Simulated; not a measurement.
## Molecular dynamics of BNH₃Cl (part 1 of 2)

The run: molecular dynamics of BNH₃Cl. Method and program: RKS PBE0/6-31G*.

It belongs to a series of runs on one base structure; here: dynamics from the highest image of the converged band. Figures and captions count atoms from 1; the log counts them from 0 in places.

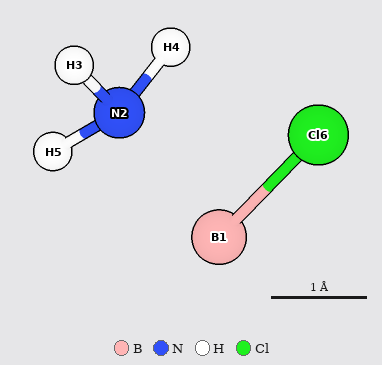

The structure as given in the input (ball-and-stick view, seen at a tilt; atoms are numbered from 1 in the order of the input).

The input:
```yaml
crystal:
  periodic: [false, false, false]
  atoms:
    - { symbol: B, position_ang: [-0.240705, -0.875112, -0.045043] }
    - { symbol: "N", position_ang: [0.884, -0.066191, 1.080117] }
    - { symbol: H, position_ang: [1.462611, 0.637145, 0.612931] }
    - { symbol: H, position_ang: [0.374386, 0.408562, 1.829884] }
    - { symbol: H, position_ang: [1.489625, -0.773138, 1.493648] }
    - { symbol: Cl, position_ang: [-1.087018, 0.668735, -0.618937] }
basis:
  gaussian: { orbitals: "6-31G*" }
hamiltonian:
  xc: pbe0
md:
  timestep: 0.5
  n_steps: 153
  ensemble: nve
  temperature: 300.0
  initial_velocities: maxwell_boltzmann
  seed: 4648
```

Command:
```bash
dft run input.yaml --threads 1 --pin off --max-ram 2048MiB --backend cpu --events-out ev --progress --plain --runs-dir out
```

What the program printed:
```
Engine: dft, x86_64-unknown-linux-gnu
Functional definition: PBE0
  parameter a = 0.25
  parameter kappa = 0.804
  parameter beta = 0.06672455060314922
  exchange = (1 - a)*pbe_x(kappa = kappa, mu = beta*pi^2/3) + a*exact_x
  correlation = pbe_c(beta = beta)
618 factors; integrals over basis functions are off by at most 3.1e-4 eV
mean field evaluation 1: about -14726.0294 eV, gradient 3.6e1 eV
mean field evaluation 2: about -14724.8820 eV, gradient 4.3e1 eV
mean field evaluation 4: about -14728.6194 eV, gradient 8.5e-1 eV
mean field evaluation 8: about -14728.6197 eV, gradient 1.1e-2 eV
mean field -14728.61966186 eV, -541.2667891564 hartree, gradient 6.2e-5 eV, S^2 0.000000; 0 other end points of the search recorded, 0 dependent functions left out
the calculation of the forces begins
reference -14728.61967972 eV, -541.2667898127 hartree; 16, 16 occupied and 39, 39 virtual orbitals, 618 factors
md step     0: t =     0.00 fs  T =   300.0 K  F+E_penalty+E_count = -14728.61966186 eV  E_kin = 0.155112 eV  conserved = -14728.46454986 eV  (22 SCF iters)
these checks for a lower state are left out or cut short: starts, cluster_reference, orbital_swaps, neighbouring_geometries, increment
618 factors; integrals over basis functions are off by at most 3.0e-4 eV
mean field evaluation 16: about -14728.6115 eV, gradient 2.9e-2 eV
mean field -14728.61146789 eV, -541.2664880336 hartree, gradient 5.0e-5 eV, S^2 0.000000; 0 other end points of the search recorded, 0 dependent functions left out
the calculation of the forces begins
reference -14728.61148571 eV, -541.2664886883 hartree; 16, 16 occupied and 39, 39 virtual orbitals, 618 factors
md step     1: t =     0.50 fs  T =   284.4 K  F+E_penalty+E_count = -14728.61146789 eV  E_kin = 0.147042 eV  conserved = -14728.46442544 eV  (23 SCF iters)
[... from here on the SCF iterations and repeated set-up lines of each step are left out, up to the last step ...]
md step     2: t =     1.00 fs  T =   241.7 K  F+E_penalty+E_count = -14728.58888695 eV  E_kin = 0.124980 eV  conserved = -14728.46390674 eV  (23 SCF iters)
md step     3: t =     1.50 fs  T =   187.6 K  F+E_penalty+E_count = -14728.56018004 eV  E_kin = 0.096982 eV  conserved = -14728.46319842 eV  (24 SCF iters)
md step     4: t =     2.00 fs  T =   142.5 K  F+E_penalty+E_count = -14728.53632268 eV  E_kin = 0.073655 eV  conserved = -14728.46266755 eV  (24 SCF iters)
md step     5: t =     2.50 fs  T =   121.5 K  F+E_penalty+E_count = -14728.52545439 eV  E_kin = 0.062844 eV  conserved = -14728.46261032 eV  (24 SCF iters)
md step     6: t =     3.00 fs  T =   126.6 K  F+E_penalty+E_count = -14728.52848685 eV  E_kin = 0.065463 eV  conserved = -14728.46302376 eV  (24 SCF iters)
md step     7: t =     3.50 fs  T =   146.0 K  F+E_penalty+E_count = -14728.53912455 eV  E_kin = 0.075506 eV  conserved = -14728.46361820 eV  (24 SCF iters)
md step     8: t =     4.00 fs  T =   162.6 K  F+E_penalty+E_count = -14728.54814206 eV  E_kin = 0.084092 eV  conserved = -14728.46404998 eV  (24 SCF iters)
md step     9: t =     4.50 fs  T =   163.4 K  F+E_penalty+E_count = -14728.54859506 eV  E_kin = 0.084459 eV  conserved = -14728.46413607 eV  (24 SCF iters)
md step    10: t =     5.00 fs  T =   144.8 K  F+E_penalty+E_count = -14728.53876440 eV  E_kin = 0.074867 eV  conserved = -14728.46389763 eV  (24 SCF iters)
md step    11: t =     5.50 fs  T =   113.2 K  F+E_penalty+E_count = -14728.52202063 eV  E_kin = 0.058542 eV  conserved = -14728.46347861 eV  (24 SCF iters)
md step    12: t =     6.00 fs  T =    80.6 K  F+E_penalty+E_count = -14728.50470285 eV  E_kin = 0.041655 eV  conserved = -14728.46304807 eV  (24 SCF iters)
md step    13: t =     6.50 fs  T =    59.4 K  F+E_penalty+E_count = -14728.49347973 eV  E_kin = 0.030737 eV  conserved = -14728.46274229 eV  (24 SCF iters)
md step    14: t =     7.00 fs  T =    59.0 K  F+E_penalty+E_count = -14728.49314424 eV  E_kin = 0.030499 eV  conserved = -14728.46264556 eV  (23 SCF iters)
md step    15: t =     7.50 fs  T =    82.1 K  F+E_penalty+E_count = -14728.50521625 eV  E_kin = 0.042428 eV  conserved = -14728.46278856 eV  (22 SCF iters)
md step    16: t =     8.00 fs  T =   124.3 K  F+E_penalty+E_count = -14728.52743300 eV  E_kin = 0.064286 eV  conserved = -14728.46314704 eV  (24 SCF iters)
md step    17: t =     8.50 fs  T =   175.1 K  F+E_penalty+E_count = -14728.55416422 eV  E_kin = 0.090528 eV  conserved = -14728.46363624 eV  (24 SCF iters)
md step    18: t =     9.00 fs  T =   219.9 K  F+E_penalty+E_count = -14728.57782018 eV  E_kin = 0.113711 eV  conserved = -14728.46410900 eV  (23 SCF iters)
md step    19: t =     9.50 fs  T =   245.3 K  F+E_penalty+E_count = -14728.59121775 eV  E_kin = 0.126838 eV  conserved = -14728.46438016 eV  (24 SCF iters)
md step    20: t =    10.00 fs  T =   244.0 K  F+E_penalty+E_count = -14728.59044586 eV  E_kin = 0.126147 eV  conserved = -14728.46429927 eV  (24 SCF iters)
md step    21: t =    10.50 fs  T =   219.0 K  F+E_penalty+E_count = -14728.57707018 eV  E_kin = 0.113211 eV  conserved = -14728.46385904 eV  (24 SCF iters)
md step    22: t =    11.00 fs  T =   183.4 K  F+E_penalty+E_count = -14728.55808006 eV  E_kin = 0.094820 eV  conserved = -14728.46326005 eV  (24 SCF iters)
md step    23: t =    11.50 fs  T =   154.6 K  F+E_penalty+E_count = -14728.54274209 eV  E_kin = 0.079914 eV  conserved = -14728.46282824 eV  (24 SCF iters)
md step    24: t =    12.00 fs  T =   144.8 K  F+E_penalty+E_count = -14728.53768878 eV  E_kin = 0.074890 eV  conserved = -14728.46279836 eV  (24 SCF iters)
md step    25: t =    12.50 fs  T =   155.2 K  F+E_penalty+E_count = -14728.54341337 eV  E_kin = 0.080266 eV  conserved = -14728.46314732 eV  (24 SCF iters)
md step    26: t =    13.00 fs  T =   175.9 K  F+E_penalty+E_count = -14728.55456956 eV  E_kin = 0.090933 eV  conserved = -14728.46363699 eV  (24 SCF iters)
md step    27: t =    13.50 fs  T =   192.5 K  F+E_penalty+E_count = -14728.56350605 eV  E_kin = 0.099506 eV  conserved = -14728.46400055 eV  (24 SCF iters)
md step    28: t =    14.00 fs  T =   193.9 K  F+E_penalty+E_count = -14728.56435238 eV  E_kin = 0.100261 eV  conserved = -14728.46409150 eV  (24 SCF iters)
md step    29: t =    14.50 fs  T =   176.9 K  F+E_penalty+E_count = -14728.55538863 eV  E_kin = 0.091476 eV  conserved = -14728.46391243 eV  (24 SCF iters)
md step    30: t =    15.00 fs  T =   146.2 K  F+E_penalty+E_count = -14728.53914255 eV  E_kin = 0.075579 eV  conserved = -14728.46356367 eV  (24 SCF iters)
md step    31: t =    15.50 fs  T =   111.6 K  F+E_penalty+E_count = -14728.52090498 eV  E_kin = 0.057727 eV  conserved = -14728.46317814 eV  (24 SCF iters)
md step    32: t =    16.00 fs  T =    84.7 K  F+E_penalty+E_count = -14728.50665414 eV  E_kin = 0.043779 eV  conserved = -14728.46287553 eV  (24 SCF iters)
md step    33: t =    16.50 fs  T =    74.3 K  F+E_penalty+E_count = -14728.50113239 eV  E_kin = 0.038392 eV  conserved = -14728.46273991 eV  (22 SCF iters)
md step    34: t =    17.00 fs  T =    84.4 K  F+E_penalty+E_count = -14728.50647370 eV  E_kin = 0.043663 eV  conserved = -14728.46281100 eV  (22 SCF iters)
md step    35: t =    17.50 fs  T =   113.1 K  F+E_penalty+E_count = -14728.52155507 eV  E_kin = 0.058475 eV  conserved = -14728.46307963 eV  (24 SCF iters)
md step    36: t =    18.00 fs  T =   152.2 K  F+E_penalty+E_count = -14728.54216558 eV  E_kin = 0.078684 eV  conserved = -14728.46348177 eV  (24 SCF iters)
md step    37: t =    18.50 fs  T =   189.9 K  F+E_penalty+E_count = -14728.56206968 eV  E_kin = 0.098172 eV  conserved = -14728.46389747 eV  (24 SCF iters)
md step    38: t =    19.00 fs  T =   214.2 K  F+E_penalty+E_count = -14728.57493420 eV  E_kin = 0.110763 eV  conserved = -14728.46417150 eV  (23 SCF iters)
md step    39: t =    19.50 fs  T =   217.7 K  F+E_penalty+E_count = -14728.57674069 eV  E_kin = 0.112569 eV  conserved = -14728.46417137 eV  (24 SCF iters)
md step    40: t =    20.00 fs  T =   200.9 K  F+E_penalty+E_count = -14728.56774930 eV  E_kin = 0.103876 eV  conserved = -14728.46387356 eV  (24 SCF iters)
md step    41: t =    20.50 fs  T =   172.8 K  F+E_penalty+E_count = -14728.55273798 eV  E_kin = 0.089321 eV  conserved = -14728.46341675 eV  (24 SCF iters)
md step    42: t =    21.00 fs  T =   146.6 K  F+E_penalty+E_count = -14728.53882617 eV  E_kin = 0.075784 eV  conserved = -14728.46304253 eV  (24 SCF iters)
md step    43: t =    21.50 fs  T =   133.2 K  F+E_penalty+E_count = -14728.53182693 eV  E_kin = 0.068888 eV  conserved = -14728.46293856 eV  (24 SCF iters)
md step    44: t =    22.00 fs  T =   136.0 K  F+E_penalty+E_count = -14728.53341882 eV  E_kin = 0.070300 eV  conserved = -14728.46311891 eV  (24 SCF iters)
md step    45: t =    22.50 fs  T =   149.8 K  F+E_penalty+E_count = -14728.54087788 eV  E_kin = 0.077431 eV  conserved = -14728.46344649 eV  (24 SCF iters)
md step    46: t =    23.00 fs  T =   165.1 K  F+E_penalty+E_count = -14728.54909912 eV  E_kin = 0.085353 eV  conserved = -14728.46374647 eV  (24 SCF iters)
md step    47: t =    23.50 fs  T =   172.9 K  F+E_penalty+E_count = -14728.55328314 eV  E_kin = 0.089386 eV  conserved = -14728.46389683 eV  (24 SCF iters)
md step    48: t =    24.00 fs  T =   168.3 K  F+E_penalty+E_count = -14728.55089273 eV  E_kin = 0.087036 eV  conserved = -14728.46385659 eV  (24 SCF iters)
md step    49: t =    24.50 fs  T =   152.2 K  F+E_penalty+E_count = -14728.54236843 eV  E_kin = 0.078712 eV  conserved = -14728.46365611 eV  (24 SCF iters)
md step    50: t =    25.00 fs  T =   130.2 K  F+E_penalty+E_count = -14728.53070254 eV  E_kin = 0.067329 eV  conserved = -14728.46337338 eV  (24 SCF iters)
md step    51: t =    25.50 fs  T =   110.5 K  F+E_penalty+E_count = -14728.52023256 eV  E_kin = 0.057127 eV  conserved = -14728.46310582 eV  (24 SCF iters)
md step    52: t =    26.00 fs  T =   100.9 K  F+E_penalty+E_count = -14728.51510665 eV  E_kin = 0.052165 eV  conserved = -14728.46294172 eV  (24 SCF iters)
md step    53: t =    26.50 fs  T =   106.2 K  F+E_penalty+E_count = -14728.51787225 eV  E_kin = 0.054932 eV  conserved = -14728.46293989 eV  (24 SCF iters)
md step    54: t =    27.00 fs  T =   126.6 K  F+E_penalty+E_count = -14728.52854650 eV  E_kin = 0.065433 eV  conserved = -14728.46311312 eV  (24 SCF iters)
md step    55: t =    27.50 fs  T =   156.7 K  F+E_penalty+E_count = -14728.54443217 eV  E_kin = 0.081013 eV  conserved = -14728.46341872 eV  (24 SCF iters)
md step    56: t =    28.00 fs  T =   187.7 K  F+E_penalty+E_count = -14728.56082319 eV  E_kin = 0.097064 eV  conserved = -14728.46375936 eV  (24 SCF iters)
md step    57: t =    28.50 fs  T =   209.9 K  F+E_penalty+E_count = -14728.57255041 eV  E_kin = 0.108543 eV  conserved = -14728.46400717 eV  (24 SCF iters)
md step    58: t =    29.00 fs  T =   216.4 K  F+E_penalty+E_count = -14728.57595430 eV  E_kin = 0.111897 eV  conserved = -14728.46405772 eV  (24 SCF iters)
md step    59: t =    29.50 fs  T =   206.1 K  F+E_penalty+E_count = -14728.57043857 eV  E_kin = 0.106544 eV  conserved = -14728.46389456 eV  (24 SCF iters)
md step    60: t =    30.00 fs  T =   183.8 K  F+E_penalty+E_count = -14728.55866306 eV  E_kin = 0.095053 eV  conserved = -14728.46361027 eV  (24 SCF iters)
md step    61: t =    30.50 fs  T =   158.1 K  F+E_penalty+E_count = -14728.54511555 eV  E_kin = 0.081769 eV  conserved = -14728.46334684 eV  (24 SCF iters)
md step    62: t =    31.00 fs  T =   136.8 K  F+E_penalty+E_count = -14728.53395618 eV  E_kin = 0.070754 eV  conserved = -14728.46320217 eV  (24 SCF iters)
md step    63: t =    31.50 fs  T =   124.3 K  F+E_penalty+E_count = -14728.52748707 eV  E_kin = 0.064292 eV  conserved = -14728.46319457 eV  (24 SCF iters)
md step    64: t =    32.00 fs  T =   120.9 K  F+E_penalty+E_count = -14728.52580273 eV  E_kin = 0.062507 eV  conserved = -14728.46329572 eV  (24 SCF iters)
md step    65: t =    32.50 fs  T =   123.3 K  F+E_penalty+E_count = -14728.52721592 eV  E_kin = 0.063757 eV  conserved = -14728.46345886 eV  (24 SCF iters)
md step    66: t =    33.00 fs  T =   126.5 K  F+E_penalty+E_count = -14728.52904190 eV  E_kin = 0.065426 eV  conserved = -14728.46361603 eV  (24 SCF iters)
md step    67: t =    33.50 fs  T =   125.7 K  F+E_penalty+E_count = -14728.52870056 eV  E_kin = 0.065012 eV  conserved = -14728.46368841 eV  (24 SCF iters)
md step    68: t =    34.00 fs  T =   118.6 K  F+E_penalty+E_count = -14728.52493471 eV  E_kin = 0.061307 eV  conserved = -14728.46362766 eV  (24 SCF iters)
md step    69: t =    34.50 fs  T =   106.6 K  F+E_penalty+E_count = -14728.51854753 eV  E_kin = 0.055098 eV  conserved = -14728.46344914 eV  (24 SCF iters)
md step    70: t =    35.00 fs  T =    94.7 K  F+E_penalty+E_count = -14728.51217790 eV  E_kin = 0.048953 eV  conserved = -14728.46322513 eV  (24 SCF iters)
md step    71: t =    35.50 fs  T =    89.3 K  F+E_penalty+E_count = -14728.50920326 eV  E_kin = 0.046156 eV  conserved = -14728.46304770 eV  (23 SCF iters)
md step    72: t =    36.00 fs  T =    95.4 K  F+E_penalty+E_count = -14728.51232058 eV  E_kin = 0.049332 eV  conserved = -14728.46298879 eV  (24 SCF iters)
md step    73: t =    36.50 fs  T =   114.8 K  F+E_penalty+E_count = -14728.52242274 eV  E_kin = 0.059348 eV  conserved = -14728.46307468 eV  (24 SCF iters)
md step    74: t =    37.00 fs  T =   144.9 K  F+E_penalty+E_count = -14728.53818179 eV  E_kin = 0.074904 eV  conserved = -14728.46327818 eV  (24 SCF iters)
md step    75: t =    37.50 fs  T =   179.8 K  F+E_penalty+E_count = -14728.55646837 eV  E_kin = 0.092940 eV  conserved = -14728.46352827 eV  (24 SCF iters)
md step    76: t =    38.00 fs  T =   212.2 K  F+E_penalty+E_count = -14728.57344884 eV  E_kin = 0.109711 eV  conserved = -14728.46373817 eV  (24 SCF iters)
md step    77: t =    38.50 fs  T =   236.1 K  F+E_penalty+E_count = -14728.58591343 eV  E_kin = 0.122067 eV  conserved = -14728.46384621 eV  (24 SCF iters)
md step    78: t =    39.00 fs  T =   248.3 K  F+E_penalty+E_count = -14728.59221345 eV  E_kin = 0.128367 eV  conserved = -14728.46384646 eV  (24 SCF iters)
md step    79: t =    39.50 fs  T =   248.7 K  F+E_penalty+E_count = -14728.59236291 eV  E_kin = 0.128583 eV  conserved = -14728.46377985 eV  (24 SCF iters)
md step    80: t =    40.00 fs  T =   239.4 K  F+E_penalty+E_count = -14728.58744764 eV  E_kin = 0.123760 eV  conserved = -14728.46368764 eV  (24 SCF iters)
md step    81: t =    40.50 fs  T =   223.2 K  F+E_penalty+E_count = -14728.57900017 eV  E_kin = 0.115420 eV  conserved = -14728.46358026 eV  (24 SCF iters)
md step    82: t =    41.00 fs  T =   203.7 K  F+E_penalty+E_count = -14728.56877587 eV  E_kin = 0.105314 eV  conserved = -14728.46346156 eV  (24 SCF iters)
md step    83: t =    41.50 fs  T =   184.2 K  F+E_penalty+E_count = -14728.55861752 eV  E_kin = 0.095250 eV  conserved = -14728.46336749 eV  (24 SCF iters)
md step    84: t =    42.00 fs  T =   167.4 K  F+E_penalty+E_count = -14728.54990787 eV  E_kin = 0.086558 eV  conserved = -14728.46335002 eV  (24 SCF iters)
md step    85: t =    42.50 fs  T =   153.6 K  F+E_penalty+E_count = -14728.54284527 eV  E_kin = 0.079428 eV  conserved = -14728.46341725 eV  (24 SCF iters)
md step    86: t =    43.00 fs  T =   140.9 K  F+E_penalty+E_count = -14728.53635989 eV  E_kin = 0.072851 eV  conserved = -14728.46350907 eV  (24 SCF iters)
md step    87: t =    43.50 fs  T =   126.6 K  F+E_penalty+E_count = -14728.52900385 eV  E_kin = 0.065462 eV  conserved = -14728.46354223 eV  (24 SCF iters)
md step    88: t =    44.00 fs  T =   109.7 K  F+E_penalty+E_count = -14728.52018916 eV  E_kin = 0.056715 eV  conserved = -14728.46347399 eV  (24 SCF iters)
md step    89: t =    44.50 fs  T =    91.9 K  F+E_penalty+E_count = -14728.51084976 eV  E_kin = 0.047523 eV  conserved = -14728.46332682 eV  (24 SCF iters)
md step    90: t =    45.00 fs  T =    77.3 K  F+E_penalty+E_count = -14728.50313981 eV  E_kin = 0.039974 eV  conserved = -14728.46316563 eV  (24 SCF iters)
md step    91: t =    45.50 fs  T =    70.4 K  F+E_penalty+E_count = -14728.49947477 eV  E_kin = 0.036418 eV  conserved = -14728.46305698 eV  (24 SCF iters)
md step    92: t =    46.00 fs  T =    74.4 K  F+E_penalty+E_count = -14728.50151840 eV  E_kin = 0.038480 eV  conserved = -14728.46303812 eV  (24 SCF iters)
md step    93: t =    46.50 fs  T =    89.9 K  F+E_penalty+E_count = -14728.50959552 eV  E_kin = 0.046489 eV  conserved = -14728.46310688 eV  (24 SCF iters)
md step    94: t =    47.00 fs  T =   115.0 K  F+E_penalty+E_count = -14728.52269921 eV  E_kin = 0.059468 eV  conserved = -14728.46323156 eV  (24 SCF iters)
md step    95: t =    47.50 fs  T =   146.2 K  F+E_penalty+E_count = -14728.53894740 eV  E_kin = 0.075572 eV  conserved = -14728.46337504 eV  (24 SCF iters)
md step    96: t =    48.00 fs  T =   179.1 K  F+E_penalty+E_count = -14728.55613381 eV  E_kin = 0.092616 eV  conserved = -14728.46351759 eV  (24 SCF iters)
md step    97: t =    48.50 fs  T =   209.6 K  F+E_penalty+E_count = -14728.57203584 eV  E_kin = 0.108376 eV  conserved = -14728.46365969 eV  (24 SCF iters)
md step    98: t =    49.00 fs  T =   233.4 K  F+E_penalty+E_count = -14728.58445128 eV  E_kin = 0.120656 eV  conserved = -14728.46379479 eV  (24 SCF iters)
md step    99: t =    49.50 fs  T =   246.5 K  F+E_penalty+E_count = -14728.59135380 eV  E_kin = 0.127475 eV  conserved = -14728.46387835 eV  (24 SCF iters)
md step   100: t =    50.00 fs  T =   247.0 K  F+E_penalty+E_count = -14728.59157682 eV  E_kin = 0.127735 eV  conserved = -14728.46384213 eV  (23 SCF iters)
md step   101: t =    50.50 fs  T =   236.2 K  F+E_penalty+E_count = -14728.58578083 eV  E_kin = 0.122118 eV  conserved = -14728.46366308 eV  (23 SCF iters)
md step   102: t =    51.00 fs  T =   219.1 K  F+E_penalty+E_count = -14728.57672100 eV  E_kin = 0.113302 eV  conserved = -14728.46341926 eV  (24 SCF iters)
md step   103: t =    51.50 fs  T =   202.7 K  F+E_penalty+E_count = -14728.56805630 eV  E_kin = 0.104802 eV  conserved = -14728.46325425 eV  (24 SCF iters)
md step   104: t =    52.00 fs  T =   191.4 K  F+E_penalty+E_count = -14728.56224249 eV  E_kin = 0.098978 eV  conserved = -14728.46326435 eV  (24 SCF iters)
md step   105: t =    52.50 fs  T =   185.1 K  F+E_penalty+E_count = -14728.55912215 eV  E_kin = 0.095704 eV  conserved = -14728.46341820 eV  (24 SCF iters)
md step   106: t =    53.00 fs  T =   179.4 K  F+E_penalty+E_count = -14728.55636584 eV  E_kin = 0.092777 eV  conserved = -14728.46358837 eV  (24 SCF iters)
md step   107: t =    53.50 fs  T =   169.6 K  F+E_penalty+E_count = -14728.55133695 eV  E_kin = 0.087682 eV  conserved = -14728.46365511 eV  (24 SCF iters)
md step   108: t =    54.00 fs  T =   153.4 K  F+E_penalty+E_count = -14728.54289960 eV  E_kin = 0.079318 eV  conserved = -14728.46358123 eV  (24 SCF iters)
md step   109: t =    54.50 fs  T =   132.7 K  F+E_penalty+E_count = -14728.53204350 eV  E_kin = 0.068632 eV  conserved = -14728.46341168 eV  (24 SCF iters)
md step   110: t =    55.00 fs  T =   112.3 K  F+E_penalty+E_count = -14728.52127612 eV  E_kin = 0.058052 eV  conserved = -14728.46322405 eV  (24 SCF iters)
md step   111: t =    55.50 fs  T =    97.5 K  F+E_penalty+E_count = -14728.51346813 eV  E_kin = 0.050386 eV  conserved = -14728.46308204 eV  (24 SCF iters)
md step   112: t =    56.00 fs  T =    92.5 K  F+E_penalty+E_count = -14728.51085603 eV  E_kin = 0.047840 eV  conserved = -14728.46301602 eV  (24 SCF iters)
md step   113: t =    56.50 fs  T =    99.6 K  F+E_penalty+E_count = -14728.51452158 eV  E_kin = 0.051491 eV  conserved = -14728.46303067 eV  (24 SCF iters)
md step   114: t =    57.00 fs  T =   118.3 K  F+E_penalty+E_count = -14728.52426532 eV  E_kin = 0.061142 eV  conserved = -14728.46312368 eV  (24 SCF iters)
md step   115: t =    57.50 fs  T =   145.7 K  F+E_penalty+E_count = -14728.53861862 eV  E_kin = 0.075323 eV  conserved = -14728.46329528 eV  (24 SCF iters)
md step   116: t =    58.00 fs  T =   176.7 K  F+E_penalty+E_count = -14728.55487123 eV  E_kin = 0.091338 eV  conserved = -14728.46353366 eV  (24 SCF iters)
md step   117: t =    58.50 fs  T =   204.1 K  F+E_penalty+E_count = -14728.56933020 eV  E_kin = 0.105546 eV  conserved = -14728.46378456 eV  (24 SCF iters)
md step   118: t =    59.00 fs  T =   221.0 K  F+E_penalty+E_count = -14728.57822115 eV  E_kin = 0.114279 eV  conserved = -14728.46394250 eV  (24 SCF iters)
```

The PBE0/6-31G* dynamics run behind this (6 atoms in its input) took 6.5 min on one thread of Intel Xeon Platinum 8175M (Skylake/Cascade Lake), with a peak memory of 0.12 GiB. The host was shared, so the time is rough. The program was a development build.
